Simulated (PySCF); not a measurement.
# NMR shielding calculation, with input and output: C2H11NSi2

- system: C2H11NSi2, SMILES CCN[SiH2][SiH3]
- method: GIAO PBE0/pcSseg-1 NMR shielding, non-relativistic, gas phase (PySCF 2.14.0)

The geometry comes from this level: GFN2-xTB, MD frame at 250 fs, 300 K. It belongs to a series of runs on one base structure; here: MD frame at 250 fs, 300 K. Figures and captions count atoms from 1; the log counts them from 0 in places.

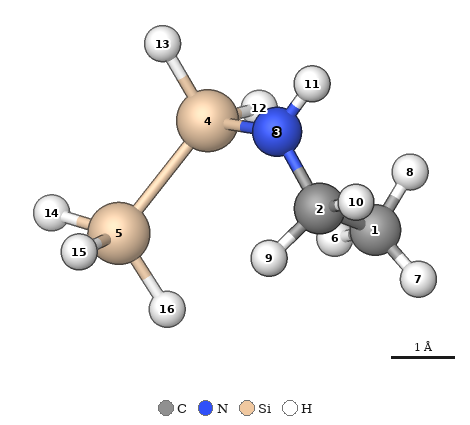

*The input geometry (ball-and-stick view, seen at a tilt; atoms are numbered from 1 in the order of the input).*

Bond lengths as drawn: C–C 1.54 Å, C–H 1.04 to 1.14 Å, C–N 1.44 Å, H–N 0.99 Å, H–Si 1.43 to 1.54 Å, N–Si 1.70 Å and Si–Si 2.31 Å.

### Results in brief

| quantity | value |
| --- | --- |
| outcome | converged |
| total energy | −716.101902 hartree |
| HOMO | −6.46 eV |
| LUMO | 0.07 eV |
| dipole moment | 0.94 D |
| isotropic shielding, C | 141.3 to 159.1 ppm |
| isotropic shielding, N | 245.4 ppm |
| isotropic shielding, Si | 404.5 to 474.3 ppm |
| isotropic shielding, H | 25.6 to 32.4 ppm |
| hardware | 1 CPU thread, shared host |
| wall time | 56 s |
| peak memory | 0.73 GiB |

### Input file
```
{"job": {"kind": "nmr", "xc": "PBE0", "basis": "pcSseg-1", "pop": false}, "charge": 0, "multiplicity": 1}
C     -2.116000     0.309200    -0.559900
C     -1.680000     0.100100     0.901100
N     -0.929500    -1.123700     0.974900
Si     0.553100    -1.361500     0.179000
Si     1.931300     0.482600     0.340800
H     -1.206200     0.396000    -1.174400
H     -2.848100     1.087100    -0.656800
H     -2.565400    -0.655700    -0.849200
H     -0.964000     0.936700     1.211900
H     -2.520200     0.047200     1.519800
H     -1.542300    -1.890500     1.107800
H      0.208500    -1.698500    -1.282200
H      1.136700    -2.539000     0.828900
H      3.245800     0.125200    -0.080000
H      2.086500     0.910200     1.749000
H      1.284000     1.643400    -0.287000
```

The first line tells a small driver script what to run in PySCF; the rest is the geometry in Å.

Launched with:
```bash
OMP_NUM_THREADS=1 python <driver script> task.json out
```

### Log
```
coarse grid: 13304 points
cycle   1  E = -716.0319982215  dE =  2.031e-01  |g| = 4.305e-01  |ddm| = 3.392e+00
cycle   2  E = -716.0037588542  dE =  2.824e-02  |g| = 5.619e-01  |ddm| = 1.056e+00
cycle   3  E = -716.0749552425  dE = -7.120e-02  |g| = 5.858e-02  |ddm| = 6.927e-01
cycle   4  E = -716.0755852010  dE = -6.300e-04  |g| = 2.336e-02  |ddm| = 6.972e-02
cycle   5  E = -716.0757116315  dE = -1.264e-04  |g| = 4.249e-03  |ddm| = 2.139e-02
cycle   6  E = -716.0757156505  dE = -4.019e-06  |g| = 5.946e-04  |ddm| = 4.509e-03
final grid: 116352 points
cycle   7  E = -716.1018914850  dE = -2.574e-05  |g| = 6.545e-03  |ddm| = 2.478e-02
cycle   8  E = -716.1018860193  dE =  5.466e-06  |g| = 8.116e-03  |ddm| = 1.438e-02
cycle   9  E = -716.1019016340  dE = -1.561e-05  |g| = 6.978e-04  |ddm| = 8.230e-03
cycle  10  E = -716.1019017273  dE = -9.329e-08  |g| = 2.317e-04  |ddm| = 8.401e-04
cycle  11  E = -716.1019017387  dE = -1.136e-08  |g| = 3.194e-05  |ddm| = 1.965e-04
cycle  12  E = -716.1019017389  dE = -2.349e-10  |g| = 7.441e-06  |ddm| = 4.765e-05
```

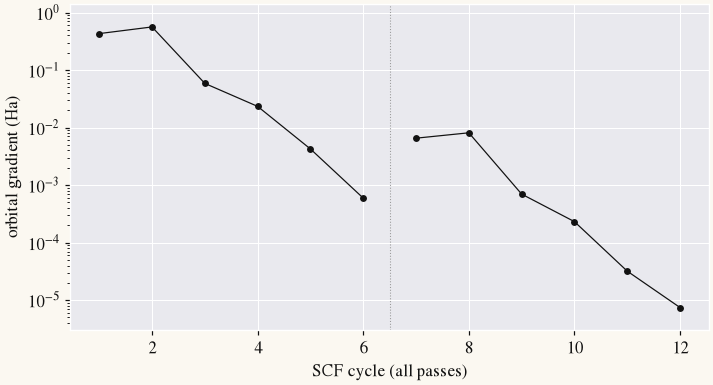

*Convergence of the self-consistent field: orbital gradient against the SCF cycle. The dotted line marks the change from a coarse to the final integration grid.*

The first 6 cycles use a coarse grid, the final grid takes over at cycle 7, and the field converges after 12 cycles in all.

```
converged SCF energy = -716.1019017389

GIAO shielding tensors (ppm)
atom      isotropic    diamagn.    paramagn.     s11        s22        s33       span
  0 C      159.071     250.101     -91.030    135.641    162.122    179.450     43.809
  1 C      141.275     247.238    -105.963    121.096    138.965    163.764     42.668
  2 N      245.358     323.341     -77.983    206.807    232.469    296.798     89.991
  3 Si     404.510     880.583    -476.073    344.998    399.937    468.594    123.596
  4 Si     474.289     881.260    -406.971    452.239    462.723    507.904     55.665
  5 H       29.483      31.602      -2.119     25.493     30.527     32.429      6.937
  6 H       30.577      30.016       0.561     26.797     27.285     37.649     10.851
  7 H       30.525      30.765      -0.240     27.401     29.177     34.995      7.594
  8 H       27.983      30.578      -2.595     23.956     27.883     32.110      8.154
  9 H       29.667      31.513      -1.845     24.337     28.942     35.723     11.387
 10 H       32.381      33.409      -1.027     22.932     30.764     43.448     20.516
 11 H       25.568      29.439      -3.871     21.336     24.427     30.942      9.605
 12 H       26.734      29.423      -2.689     23.165     25.184     31.852      8.687
 13 H       28.874      29.801      -0.926     25.666     25.969     34.988      9.322
 14 H       27.986      29.546      -1.559     24.742     25.969     33.247      8.505
 15 H       27.866      29.995      -2.128     24.220     26.995     32.383      8.163
```

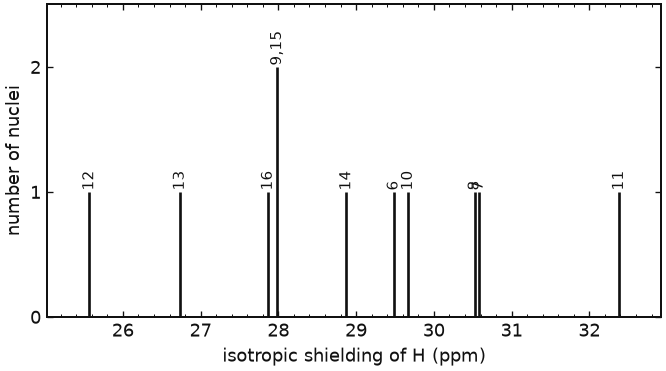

*Isotropic shieldings of the hydrogen nuclei in this fixed geometry, labelled by atom number; shielding grows to the right, so chemical shift grows to the left.*

The least shielded is H12 (25.6 ppm), the most shielded H11 (32.4 ppm).

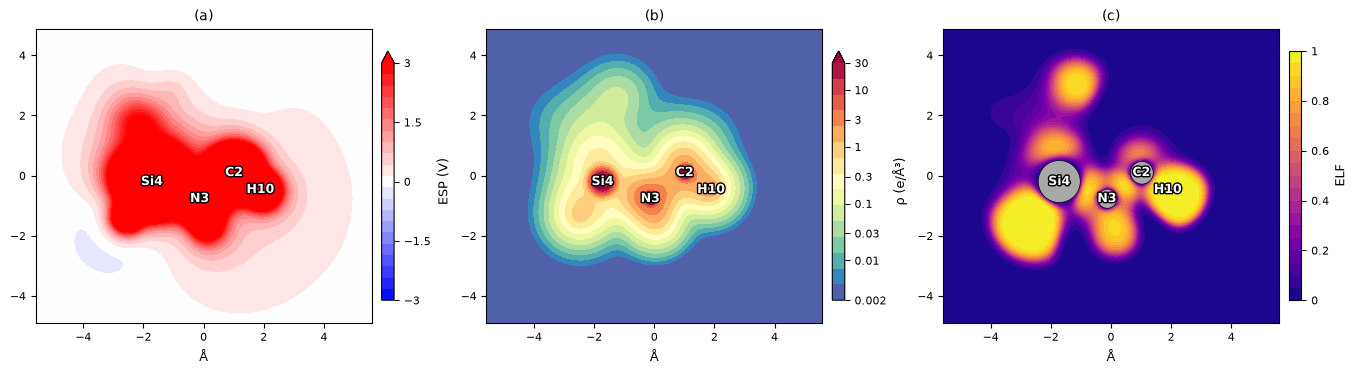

*(a) molecular electrostatic potential; (b) electron density; (c) ELF on the plane of atoms C2, N3 and Si4. Grey discs, where drawn, cover atomic cores.*

The section cuts through C, N, Si and H sites. The potential has no marked negative region in this plane.

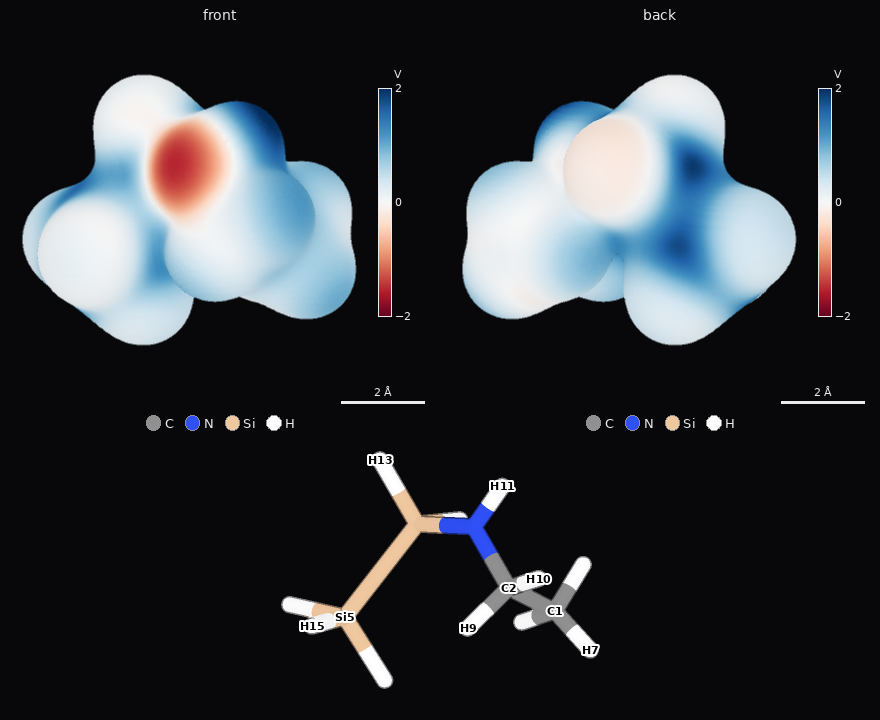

*The molecular electrostatic potential painted on the density surface at 0.004 e/bohr³, seen at a tilt and from behind; the colour scale runs from red (negative) to blue (positive). The bare structure is drawn below in the same view.*

Its dipole moment is 0.94 D.

Hardware: one thread of Intel Xeon at 2.5 GHz. The machine was shared with other jobs.
